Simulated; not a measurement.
Run report: LaP, single-point calculation

System: LaP (Fm-3m, 2 atoms in the cell).
Method: DFT, PBE, plane waves, PAW, no spin polarisation.

The structure was built on a prototype by a generator; it need not be a known phase. Figures and captions count atoms from 1; the log counts them from 0 in places.

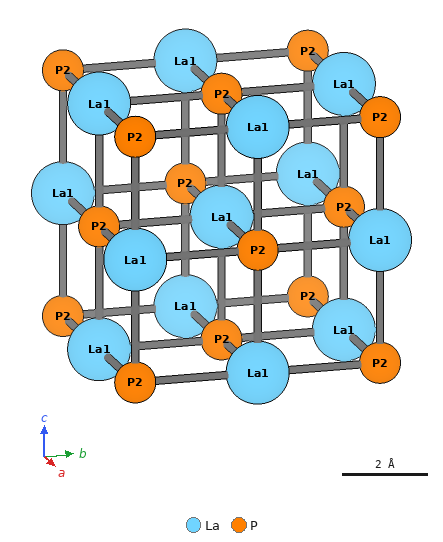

Fig. 1: The structure as given in the input (ball-and-stick view of the cell 4 times as large as that of the calculation, set on its symmetry axes, seen slightly off an axis; atoms are numbered from 1 in the order of the input). Near neighbours in the crystal (not all of them lie inside the picture): La has 6 P at 3.03 Å; P has 6 La at 3.03 Å.

### Input file
```yaml
crystal:
  lattice:
    - [4.2803223152, 0.0, 0.0]
    - [0.0, 6.0532898695, 0.0]
    - [2.1401611576, 3.0266449347, 2.1401611576]
  atoms:
    - { symbol: La, position: [0.0, 0.5, 0.0] }
    - { symbol: P, position: [0.0, 0.0, 0.0] }
  symmetry: { detect: false }
basis:
  ecutwfc: 420
kpoints:
  mp_grid: { grid: [6, 5, 13] }
hamiltonian:
  xc: pbe
scf:
  occupations: { method: gaussian, width: 0.1 }
  lower_state_search: standard
output:
  forces: true
  eigenvalues: true
  stress: true
```

Launch command:
```bash
dft run input.yaml --threads 2 --pin off --max-ram 5632MiB --backend cpu --events-out ev --progress --plain --runs-dir out
```

### Log
```
Engine: dft, aarch64-unknown-linux-gnu
Pseudopotentials: kind: paw
Pseudopotential: La, paw, valence charge 11, recommended cutoff 420 eV (normal), La.paw
Pseudopotential: P, paw, valence charge 5, recommended cutoff 420 eV (normal), P.paw
Functional definition: PBE
  parameter kappa = 0.804
  parameter beta = 0.06672455060314922
  exchange = pbe_x(kappa = kappa, mu = beta*pi^2/3)
  correlation = pbe_c(beta = beta)
Crystal: 2 atoms, lattice volume = 55.452 Å³
Basis set: ecut = 420 eV, 1067 PW (Γ), exchange–correlation on 60×90×60 points (8 copies of the dense FFT grid, shifted against one another)
Bands: 12, of which v1, the nominal top of the filled ones, is band 8 counted from 1 (7 counted from 0)
Symmetry: 1 space group operations
k-points: 196 of 390 (time reversal used)
Non-local potential: La, projectors of the file, l = 0: 3, l = 1: 2, l = 2: 2, l = 3: 3
Non-local potential: P, projectors of the file, l = 0: 2, l = 1: 2, l = 2: 2
PAW form: soft (Blöchl's): semilocal exchange-correlation on the pseudo side does not see the compensation charge
PAW one-centre angular grid: La, 590 points (default); XC on 64 Gauss nodes
PAW one-centre angular grid: P, 110 points (default); XC on 64 Gauss nodes
Initial density: superposition of atomic densities (neutral atoms: chi_scale 0, normalization atom), corrected by the library's trained network
Initial wavefunctions: pseudopotential atomic-orbital guess
Functional: x = pbe(κ = 0.804, μ = 0.2195149727645171), c = pbe(β = 0.06672455060314922)
SCF iter   1: F=—  HF=-7008.959964 eV  |F-HF|=—  |Δ(HF+E_count)|=         —  Δρ=9.89e-4  dr2=1.09e-3  ethr=1.77e-3  ⟨swp⟩=4.7  Hψ=12335  notcnv=0
preconditioner: auto → Kerker (q_TF=auto, 2.218 Å⁻¹)  [metal: Δε(μ)=0.072 eV  Ē_g=10.910 eV  σ=0.100 eV  W_gap=0.36  n_scr=14 (ndim 8)  ℏωp=18.7 eV  f_vac=0.000  D(μ)=0.15/eV (n_scr^D=0)]
SCF iter   2: F=—  HF=-7008.958954 eV  |F-HF|=—  |Δ(HF+E_count)|=   1.01e-3  Δρ=4.15e-4  dr2=1.31e-4  ethr=6.78e-6  ⟨swp⟩=2.1  Hψ=5967  notcnv=0
SCF iter   3: F=—  HF=-7008.958967 eV  |F-HF|=—  |Δ(HF+E_count)|=   1.33e-5  Δρ=1.19e-4  dr2=4.63e-6  ethr=8.21e-7  ⟨swp⟩=2.4  Hψ=3485  notcnv=0
SCF iter   4: F=—  HF=-7008.958968 eV  |F-HF|=—  |Δ(HF+E_count)|=   1.27e-6  Δρ=3.10e-5  dr2=3.20e-7  ethr=2.90e-8  ⟨swp⟩=2.5  Hψ=3892  notcnv=0
iter 5 did not close the SCF: its close was put off for the readings that it lacked (scf_convergence_deferred on its scf_iter line)
SCF iter   5: F=-7008.958968 eV  HF=-7008.958968 eV  |F-HF|=1.34e-8  |Δ(HF+E_count)|=   3.30e-7  Δρ=6.34e-6  dr2=1.67e-8  ethr=2.00e-9  ⟨swp⟩=2.3  Hψ=3508  notcnv=0
SCF iter   6: F=-7008.958968 eV  HF=-7008.958968 eV  |F-HF|=1.36e-10  |Δ(HF+E_count)|=   1.54e-8  Δρ=1.31e-6  dr2=1.44e-9  ethr=1.04e-10  ⟨swp⟩=4.0  Hψ=11683  notcnv=0
SCF 1 converged in 6 iterations: F = -7008.958968 eV  dr2 = 1.44e-9
  greatest PAW one-centre occupation: 0.972 electrons in one spin orbital (limit 2), on the La atom at site 0 (counted from 0), in its partial waves of l = 0
```

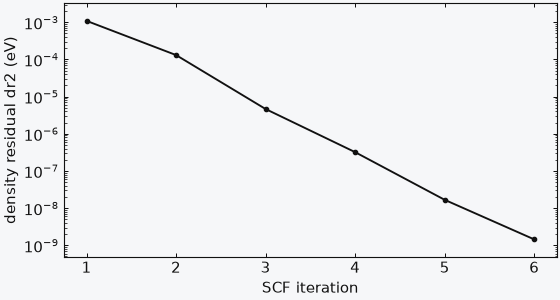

Fig. 2: Convergence of the self-consistent field: density residual dr2 against the SCF iteration. The residual falls at every step.

```
SCF converged after 6 iterations
Free energy (F): -7008.958968 eV
Harris-Foulkes:  -7008.958968 eV  (|F-HF|=1.36e-10)
Internal energy: -7008.958224 eV  (E = F + TS)
E sigma→0 (E₀):  -7008.958596 eV
Entropy (-TS):   -0.000745 eV (-0.372 meV/atom)
Fermi energy:    8.902871 eV
--- Per-component energies (eV) ---
  E_band       = -40.386428
  E_kinetic    = 260.951640
  E_local      = -396.722844  (includes V_loc(G=0)·N_el)
  E_nonlocal   = 129.776397
  E_hartree    = 122.754405
  E_xc         = -200.900896
  E_vxc        = -208.340253  (∫ρ·V_xc dr)
  E_paw        = -5986.065328  (= ΣΔE_a)
  E_vpaw       = -71.560310  (= ΣTr[D̂ρ^β])
  E_aug_tail   = 0.000003  (compensation charges beyond the density's cutoff)
  E_ewald      = -938.751600
  E_smearing   = -0.000745  (= −TS)
  E_closure    = -0.000000  (closes the sum)
  Σ components = -7008.958968   (vs F -7008.958968, Δ=0.00e0)
--- Forces (eV/Å), atoms counted from 1 ---
  atom   1  La    -0.00000003     0.00000001     0.00000002
  atom   2  P      0.00000002     0.00000000    -0.00000003
  max |Σ_I F_I| component: 1.32e-8 eV/Å
--- Stress (GPa, compression-positive) ---
        0.059877      -0.001429       0.008604
       -0.001429      -0.069422      -0.000063
        0.008604      -0.000063      -0.034058
  P = ⅓ Tr σ = -0.0145 GPa (-0.145 kbar)
--- Band table (eV; the first three rows and the last of 196) ---
  k-point 0: bands = ["-22.9881", "-6.5102", "-6.5096", "-6.5089", "-0.3226", "8.8984", "8.8990", "8.9000", "10.6128", "10.6134", "10.6140", "11.3848"]
  k-point 1: bands = ["-22.9815", "-6.6092", "-6.5317", "-6.5100", "-0.1238", "8.1631", "8.3900", "8.6943", "10.5592", "10.7198", "10.9658", "11.5403"]
  k-point 2: bands = ["-22.9651", "-6.8140", "-6.5966", "-6.5191", "0.3273", "7.0612", "7.6827", "8.2645", "10.7026", "10.9920", "11.4457", "11.6129"]
  k-point 195: bands = ["-22.9426", "-7.1411", "-6.5740", "-6.5643", "1.0503", "5.9048", "7.2092", "7.2444", "11.2104", "11.4858", "11.5193", "11.7699"]
```

### Results in brief

| quantity | value |
| --- | --- |
| outcome | converged |
| space group (tolerance 0.01 Å) | Fm-3m (225) |
| electrons treated | 16 |
| free energy | −7008.9590 eV |
| Fermi energy | 8.903 eV |
| gap on the k-point mesh | none (metallic) |
| pressure | −0.01 GPa |
| largest force (length of the vector) | under 0.001 eV/Å |
| hardware | 2 threads of Arm Neoverse V1, 24 GiB of memory available, shared host |
| wall time | 7.2 s (CPU time 14 s) |
| peak memory | 0.46 GiB |

### Notes

Settings chosen away from the usual ones: scf.lower_state_search set to standard; kpoints.mp_grid.grid set to [6, 5, 13] (from [8, 6, 16]); crystal.symmetry set to {"detect": false}. These settings are looser than, or depart from, a standard set-up, so the numbers are not reference values for this system.
